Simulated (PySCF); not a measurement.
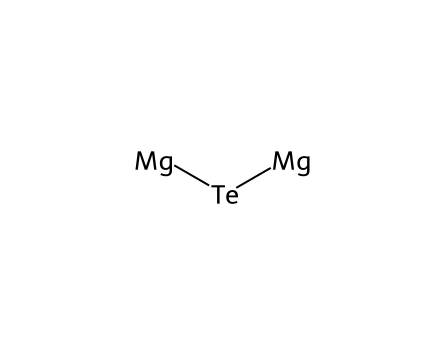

Source: calculation with PySCF.

Skeletal drawing of a molecule. Charge 0, triplet.

**Write the SMILES.**

[Mg][Te][Mg]

**Give the formula, hydrogens included.**

Mg2Te.

**An optimisation with B3LYP/def2-SVP with core potentials gave a structure of which point group?**

C2v.

The spin state was imposed, and no run here compares it with a lower spin, which may lie lower.

The PySCF run behind this (3 atoms in its input) took 13 s on 4 threads (processor not recorded).
